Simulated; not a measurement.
# Zn (P6_3/mmc, 2 atoms in the cell): modes against biaxial strain in the (0001) plane, that of a and b

Wanted: the shifts of the zone-centre modes of Zn (P6_3/mmc, 2 atoms in the cell) with strain.

Calculated with an electronic-structure code; DFT LDA, scalar-relativistic, plane waves, PAW; PAW set soft_1.

The database entry behind the starting cell differs from later determinations by our own check (about 0.3 % long), so it need not match the best structure at ambient conditions.

## (1) The structure

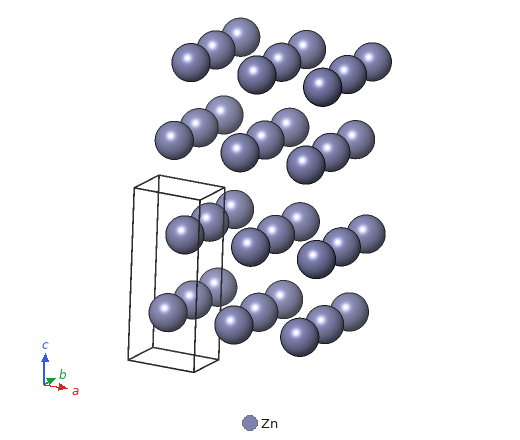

The cell as given, from a free direction (zinc blue). 3×3×2 cells are drawn.

Coordinates:

```cif
data_structure
_symmetry_space_group_name_H-M 'P 1'
_symmetry_Int_Tables_number 1
_cell_length_a 2.6700
_cell_length_b 2.6700
_cell_length_c 4.9660
_cell_angle_alpha 90.000
_cell_angle_beta 90.000
_cell_angle_gamma 120.000
_cell_volume 30.66
loop_
_atom_site_label
_atom_site_type_symbol
_atom_site_fract_x
_atom_site_fract_y
_atom_site_fract_z
_atom_site_occupancy
Zn1 Zn 0.33333 0.66667 0.25000 1
Zn2 Zn 0.66667 0.33333 0.75000 1
```

## (2) A rough relaxation first

The start is far from rest, so a relaxation with loose tolerances brings it close first.

Input file input.yaml:

```yaml
crystal:
  lattice:
    - [2.67, 0.0, 0.0]
    - [-1.335, 2.3122878281, 0.0]
    - [0.0, 0.0, 4.966]
  atoms:
    - { symbol: Zn, position: [0.33333333, 0.66666667, 0.25] }
    - { symbol: Zn, position: [0.66666667, 0.33333333, 0.75] }
kpoints:
  mp_grid: { grid: [9, 9, 4] }
hamiltonian:
  xc: lda
  pseudopotentials: { kind: paw, paw: { folder: soft_1 }, xc_functional: pbe }
scf:
  occupations: { method: gaussian, width: 0.1 }
output:
  forces: true
  stress: true
  eigenvalues: true
relax:
  adjacent_minimum: "off"
  f_tol: 0.05
  max_steps: 80
  cell: { stress_tol: 0.5 }
```

On the command line:

```sh
> dft run input.yaml --threads 4 --pin off --max-ram 10240MiB --backend cpu --events-out ev --progress --plain --runs-dir out
```

Numbers of over 12 decimals in the logs are rounded to 6 here.

What it wrote:

```text
The last accepted step is kept in <dir> (removed where the run ends without a failure and the disk answers)
Engine: dft, aarch64-unknown-linux-gnu
Pseudopotentials: kind: paw
Pseudopotential: Zn, paw, valence charge 12, recommended cutoff 420 eV (normal), soft_1/Zn.paw
Functional definition: SPW92
  exchange = slater_x
  correlation = pw_c
Crystal: 2 atoms, lattice volume = 30.659 Å³
[...]
--- Relaxed structure (4 steps of the walk, 3 accepted, 1 SCFs on fresh bases) ---
  F+E_penalty+E_count = -6492.49736512 eV   max|allowed force component| = 2.776e-16 eV/Å   (the final SCF, on the basis selected at the relaxed cell)
  cell:  # Å, volume = 26.9612 Å³
    - [2.596892, 0, 0]
    - [-1.298446, 2.248974, 0]
    - [0, 0, 4.616377]
  atoms:
    - { symbol: Zn, position: [0.333333, 0.666667, 0.250000] }
    - { symbol: Zn, position: [0.666667, 0.333333, 0.750000] }
[key lines of the parts left out:]
SCF converged after 6 iterations
Free energy (F): -6492.497365 eV
Fermi energy:    12.590174 eV
P = ⅓ Tr σ = -0.3264 GPa (-3.264 kbar)
```

Elapsed: 1.7 s, on 4 threads of Arm Neoverse V2, shared host; peak memory 0.29 GiB; 5.5 s of CPU time.

Relaxation path:

```csv
step,energy less that of the first step (eV),largest force component (eV/Å),pressure (GPa),volume (Å³)
1,0.0000,0.0000,-8.97,30.66
2,-0.1227,0.0000,-2.78,27.71
3,-0.1211,0.0000,3.89,25.93
4,-0.1347,0.0000,-0.33,26.96
5*,-0.1335,0.0000,-0.33,26.96
```

Relaxation steps marked * repeat the geometry before them on a plane-wave basis chosen anew for their cell, so energy and pressure can jump there. Relaxation step 3 was tried and not accepted.

The run keeps the 24 symmetry operations that it works with, so distortions that break them were not tested.

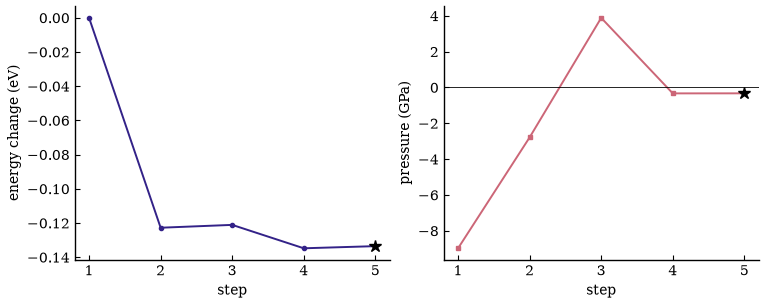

Energy and pressure along the relaxation. Stars mark steps on a basis chosen anew.

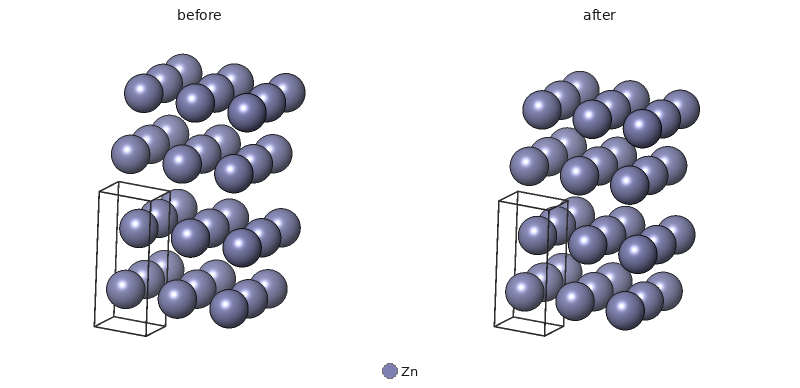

Before and after, at one scale.

```csv
"conventional cell, symmetrised",before,after,change
a (Å),2.670,2.597,-2.7 %
b (Å),2.670,2.597,-2.7 %
c (Å),4.966,4.616,-7.0 %
volume (Å³/atom),15.33,13.48,-12.1 %
```

Final coordinates:

```
Zn
1.0
     2.59689    0.00000    0.00000
    -1.29845    2.24897    0.00000
     0.00000    0.00000    4.61638
Zn
2
Cartesian
  0.0000 1.4993 1.1541
  1.2984 0.7497 3.4623
```

Numbers from this step:

```yaml
pressure: -0.3264 GPa
volume_per_atom: 13.48 Å³
gap_on_the_k_mesh: 0 eV
```

In this step the volume went from 15.33 to 13.48 Å³/atom.

## (3) Relaxation

Harmonic phonons are second derivatives at a point where the forces vanish, and they are wanted at zero stress, so atoms and cell are relaxed first.

input.yaml, the sections that differ from step 2:

```yaml
crystal:
  lattice:
    - [2.596891558, 0.0, 0.0]
    - [-1.298445779, 2.2489740601, 0.0]
    - [0.0, 0.0, 4.616376876]
  atoms:
    - { symbol: Zn, position: [0.3333333333, 0.6666666667, 0.25] }
    - { symbol: Zn, position: [0.6666666667, 0.3333333333, 0.75] }
kpoints:
  mp_grid: { grid: [18, 18, 10] }
output:
  forces: true
  stress: true
  eigenvalues: true
  write_density: true
  write_potential: true
  elf: true
  volumetric_format: npy
relax:
  adjacent_minimum: "off"
  f_tol: 0.005
  max_steps: 80
  cell: { stress_tol: 0.05 }
# hamiltonian, scf: as in step 2
```

What it wrote:

```text
[...]
Crystal: 2 atoms, lattice volume = 26.961 Å³
Basis set: ecut = 420 eV, 537 PW (Γ)
Bands: 16, of which v1, the nominal top of the filled ones, is band 12 counted from 1 (11 counted from 0)
Symmetry: 24 space group operations
[...]
k-points: 222 of 3240
[...]
SCF iter   1: F=—  HF=-6492.847494 eV  |F-HF|=—  |Δ(HF+E_count)|=         —  Δρ=7.36e-2  dr2=1.06e0  ethr=3.10e-3  ⟨swp⟩=5.9  Hψ=21332  notcnv=0
[...]
SCF iter   7: F=-6492.517365 eV  HF=-6492.517365 eV  |F-HF|=3.96e-10  |Δ(HF+E_count)|=   1.17e-7  Δρ=2.57e-6  dr2=8.17e-10  ethr=4.17e-10  ⟨swp⟩=10.2  Hψ=27584  notcnv=0
SCF 1 converged in 7 iterations: F = -6492.517365 eV  dr2 = 8.17e-10
[...]
relax step   1: F+E_penalty+E_count = -6492.51736492 eV  Δ(F+E_penalty+E_count) = +0.000e0 eV  max|allowed force component| = 2.961e-16 eV/Å  Δτ_max = 0.0000 Å  P = -0.274 GPa  Ω = 26.961 Å³  (7 SCF iters, dr2 threshold 1.00e-7 eV, accepted)
Crystal: 2 atoms, lattice volume = 26.942 Å³
[...]
SCF iter   4: F=-6492.517904 eV  HF=-6492.517904 eV  |F-HF|=7.28e-11  |Δ(HF+E_count)|=   2.77e-7  Δρ=7.73e-6  dr2=6.11e-9  ethr=8.33e-10  ⟨swp⟩=7.1  Hψ=24742  notcnv=0
SCF 2 converged in 4 iterations: F = -6492.517904 eV  dr2 = 6.11e-9
relax step   2: F+E_penalty+E_count = -6492.51790405 eV  Δ(F+E_penalty+E_count) = -5.391e-4 eV  max|allowed force component| = 1.850e-16 eV/Å  Δτ_max = 0.0000 Å  P = -0.113 GPa  Ω = 26.942 Å³  energy of the carried Pulay correction = +1.335e-5 eV  (4 SCF iters, dr2 threshold 2.00e-7 eV, accepted)
Crystal: 2 atoms, lattice volume = 26.959 Å³
[...]
SCF iter   4: F=-6492.518753 eV  HF=-6492.518753 eV  |F-HF|=7.14e-9  |Δ(HF+E_count)|=   1.03e-7  Δρ=1.15e-5  dr2=1.43e-8  ethr=8.33e-10  ⟨swp⟩=9.3  Hψ=28869  notcnv=0
SCF 3 converged in 4 iterations: F = -6492.518753 eV  dr2 = 1.43e-8
relax step   3: F+E_penalty+E_count = -6492.51875291 eV  Δ(F+E_penalty+E_count) = -8.489e-4 eV  max|allowed force component| = 9.252e-18 eV/Å  Δτ_max = 0.0000 Å  P = -0.063 GPa  Ω = 26.959 Å³  energy of the carried Pulay correction = +1.486e-5 eV  (4 SCF iters, dr2 threshold 2.00e-7 eV, accepted)
[...]
relax step   4: F+E_penalty+E_count = -6492.52366070 eV  Δ(F+E_penalty+E_count) = -4.908e-3 eV  max|allowed force component| = 3.053e-16 eV/Å  Δτ_max = 0.0000 Å  P = +0.212 GPa  Ω = 26.993 Å³  energy of the carried Pulay correction = +3.169e-5 eV  (4 SCF iters, dr2 threshold 2.00e-7 eV, accepted)
[...]
relax step   5: F+E_penalty+E_count = -6492.53147456 eV  Δ(F+E_penalty+E_count) = -7.814e-3 eV  max|allowed force component| = 6.476e-17 eV/Å  Δτ_max = 0.0000 Å  P = +1.245 GPa  Ω = 27.078 Å³  energy of the carried Pulay correction = +8.185e-5 eV  (5 SCF iters, dr2 threshold 2.00e-7 eV, accepted)
[...]
relax step   6: F+E_penalty+E_count = -6492.53145963 eV  Δ(F+E_penalty+E_count) = +1.493e-5 eV  max|allowed force component| = 9.252e-17 eV/Å  Δτ_max = 0.0000 Å  P = -1.193 GPa  Ω = 27.663 Å³  energy of the carried Pulay correction = -1.504e-4 eV  (5 SCF iters, dr2 threshold 2.00e-7 eV, accepted)
[...]
relax step   7: F+E_penalty+E_count = -6492.53278438 eV  Δ(F+E_penalty+E_count) = -1.325e-3 eV  max|allowed force component| = 1.110e-16 eV/Å  Δτ_max = 0.0000 Å  P = -0.008 GPa  Ω = 27.326 Å³  energy of the carried Pulay correction = -2.655e-5 eV  (5 SCF iters, dr2 threshold 2.00e-7 eV, accepted)
[...]
relax step   8: F+E_penalty+E_count = -6492.53279310 eV  Δ(F+E_penalty+E_count) = -8.724e-6 eV  max|allowed force component| = 4.626e-17 eV/Å  Δτ_max = 0.0000 Å  P = +0.004 GPa  Ω = 27.336 Å³  energy of the carried Pulay correction = -2.776e-5 eV  (4 SCF iters, dr2 threshold 1.91e-8 eV, accepted)
[...]
SCF iter   5: F=-6492.532770 eV  HF=-6492.532770 eV  |F-HF|=5.46e-12  |Δ(HF+E_count)|=  7.28e-11  Δρ=4.98e-7  dr2=1.40e-11  ethr=1.00e-12  ⟨swp⟩=6.5  Hψ=18735  notcnv=0
SCF 9 converged in 5 iterations: F = -6492.532770 eV  dr2 = 1.40e-11
relax step   9: F+E_penalty+E_count = -6492.53276993 eV  Δ(F+E_penalty+E_count) = +2.317e-5 eV  max|allowed force component| = 3.701e-17 eV/Å  Δτ_max = 0.0000 Å  P = +0.012 GPa  Ω = 27.336 Å³  stress off target by 2.23e-2 GPa  SCF on the basis re-selected at this cell (its energy is not comparable with the rows above)  (5 SCF iters)
[...]
SCF converged after 5 iterations
Free energy (F): -6492.532770 eV
[...]
Internal energy: -6492.531672 eV  (E = F + TS)
E sigma→0 (E₀):  -6492.532221 eV
Entropy (-TS):   -0.001098 eV (-0.549 meV/atom)
Fermi energy:    12.242334 eV
[...]
--- Stress (GPa, compression-positive) ---
        0.022285       0.000000       0.000000
        0.000000       0.022285      -0.000000
        0.000000      -0.000000      -0.009514
  P = ⅓ Tr σ = 0.0117 GPa (0.117 kbar)
--- Band table (eV; the first three rows and the last of 222) ---
  k-point 0: bands = [... 8 lower, 4.7361, 4.9634, 4.9634, 7.9892, 8.9824, 25.8204, 29.8160, 31.4303]
  k-point 1: bands = [... 8 lower, 4.7435, 4.9593, 4.9593, 7.1428, 9.9698, 24.7216, 30.9544, 31.4942]
  k-point 2: bands = [... 8 lower, 4.7643, 4.9471, 4.9471, 6.0937, 11.4493, 22.7502, 31.6828, 31.6828]
  k-point 221: bands = [... 8 lower, 4.9389, 4.9389, 13.3250, 13.3250, 14.2192, 14.2192, 14.9235, 14.9235]
--- Relaxed structure (8 steps of the walk, 8 accepted, 1 SCFs on fresh bases) ---
[...]
cell:  # Å, volume = 27.3364 Å³
    - [2.550797, 0, 0]
    - [-1.275399, 2.209055, 1.3791185841133416e-18]
    - [0, 2.830860192614977e-18, 4.851305]
  atoms:
    - { symbol: Zn, position: [0.333333, 0.666667, 0.25] }
    - { symbol: Zn, position: [0.666667, 0.333333, 0.750000] }
```

It took 11 s on 4 threads; peak memory 0.39 GiB.

Relaxation path:

```csv
step,energy less that of the first step (eV),largest force component (eV/Å),pressure (GPa),volume (Å³)
1,0.0000,0.0000,-0.27,26.96
2,-0.0005,0.0000,-0.11,26.94
3,-0.0014,0.0000,-0.06,26.96
4,-0.0063,0.0000,0.21,26.99
5,-0.0141,0.0000,1.25,27.08
6,-0.0141,0.0000,-1.19,27.66
7,-0.0154,0.0000,-0.01,27.33
8,-0.0154,0.0000,0.00,27.34
9*,-0.0154,0.0000,0.01,27.34
```

Relaxation steps marked * repeat the geometry before them on a plane-wave basis chosen anew for their cell, so energy and pressure can jump there.

The run keeps the 24 symmetry operations that it works with, so distortions that break them were not tested.

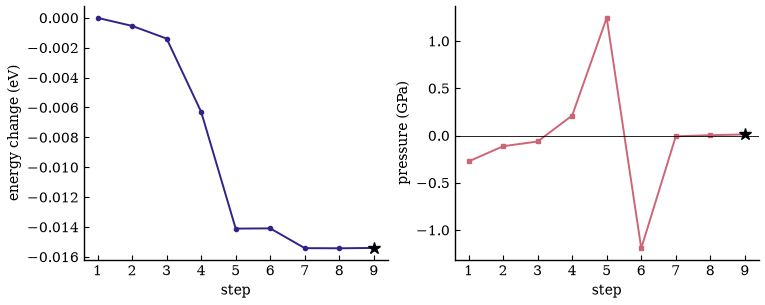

Energy and pressure along the relaxation. Stars mark steps on a basis chosen anew.

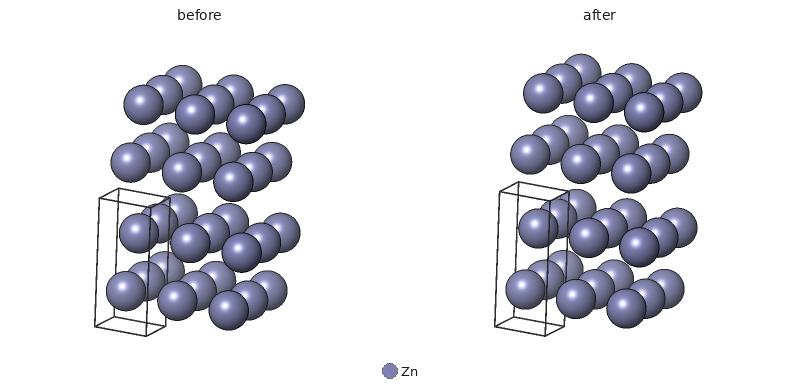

Before and after, at one scale.

```csv
"conventional cell, symmetrised",before,after,change
a (Å),2.597,2.551,-1.8 %
b (Å),2.597,2.551,-1.8 %
c (Å),4.616,4.851,+5.1 %
volume (Å³/atom),13.48,13.67,+1.4 %
```

The relaxed structure:

```xyz
2
Lattice="2.5508 0.0000 0.0000 -1.2754 2.2091 0.0000 0.0000 0.0000 4.8513" Properties=species:S:1:pos:R:3 pbc="T T T"
Zn    0.0000    1.4727    1.2128
Zn    1.2754    0.7364    3.6385
```

Numbers from this step:

```yaml
pressure: 0.01169 GPa
volume_per_atom: 13.67 Å³
```

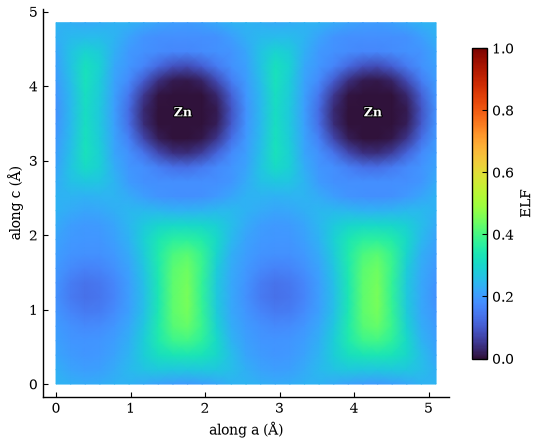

ELF in the ac plane at fractional y = 0.333, with atoms of Zn within 0.2 Å of it. It is the smooth field of the valence electrons, not physical close to the nuclei.

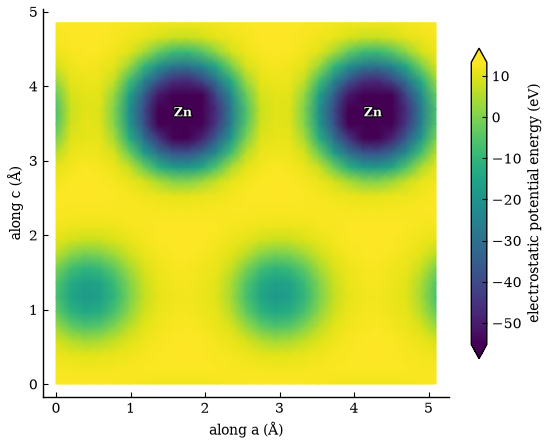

Electrostatic potential energy in the ac plane at fractional y = 0.333, with atoms of Zn within 0.2 Å of it. With pseudopotentials it is smooth inside the atoms' cores, unlike the true potential.

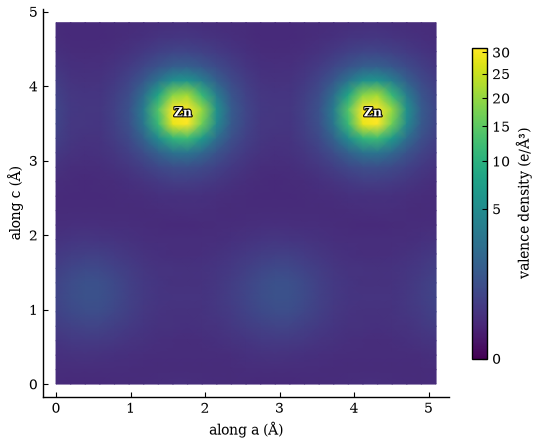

Valence density in the ac plane at fractional y = 0.333, with atoms of Zn within 0.2 Å of it. It is the smooth field of the valence electrons, not physical close to the nuclei. The colour scale is stretched toward low values.

In this step the volume went from 13.48 to 13.67 Å³/atom.

## (4) Tight relaxation

Phonons need small forces and stress, so the relaxation is finished with tight tolerances on 18×18×10 k points.

input.yaml, the sections that differ from step 3:

```yaml
crystal:
  lattice:
    - [2.5507972409, 0.0, 0.0]
    - [-1.2753986205, 2.2090552106, 0.0]
    - [0.0, 0.0, 4.8513053932]
  atoms:
    - { symbol: Zn, position: [0.3333333333, 0.6666666667, 0.25] }
    - { symbol: Zn, position: [0.6666666667, 0.3333333333, 0.75] }
scf:
  occupations: { method: methfessel_paxton, width: 0.2 }
output:
  forces: true
  stress: true
  eigenvalues: true
relax:
  adjacent_minimum: "off"
  f_tol: 0.001
  max_steps: 60
  cell: { stress_tol: 0.01 }
# kpoints, hamiltonian: as in step 3
```

What it wrote:

```text
[...]
Crystal: 2 atoms, lattice volume = 27.336 Å³
Basis set: ecut = 420 eV, 527 PW (Γ)
Bands: 16, of which v1, the nominal top of the filled ones, is band 12 counted from 1 (11 counted from 0)
Symmetry: 24 space group operations
[...]
k-points: 222 of 3240
[...]
k-point 221: bands = [... 8 lower, 4.9333, 4.9333, 13.3245, 13.3245, 14.2162, 14.2162, 14.9224, 14.9224]
--- Relaxed structure (3 steps of the walk, 3 accepted, 1 SCFs on fresh bases) ---
[...]
cell:  # Å, volume = 27.3452 Å³
    - [2.550326, 2.8862152252639463e-11, 0.0]
    - [-1.275163, 2.208647, 0.0]
    - [0.0, 0.0, 4.854661]
  atoms:
    - { symbol: Zn, position: [0.333333, 0.666667, 0.25] }
    - { symbol: Zn, position: [0.666667, 0.333333, 0.750000] }
[key lines of the parts left out:]
SCF converged after 5 iterations
Free energy (F): -6492.532180 eV
Fermi energy:    12.238050 eV
P = ⅓ Tr σ = 0.0067 GPa (0.067 kbar)
```

The job ended after 4.7 s (4 threads; peak memory 0.38 GiB; 18 s of CPU time).

Little changed from the start: no atom moved by 0.005 Å and no cell edge by 0.1 %.

Numbers from this step:

| Item | Value |
| --- | --- |
| pressure | 0.006686 GPa |

The forces vanish by symmetry and the pressure is 0.007 GPa, within the tolerances set. The cell now holds 13.67 Å³/atom.

(Part 1 of 2 ends here.)

[Logs are printed without paths, hosts, clocks, repeated set-up lines and the standing remarks that a program may print on its own settings, such as how far it seeks lower states.]

[Hosts, paths, dates, database ids (printed as entryN), source tags and the programs' standing remarks are cut or masked in the printed files.]
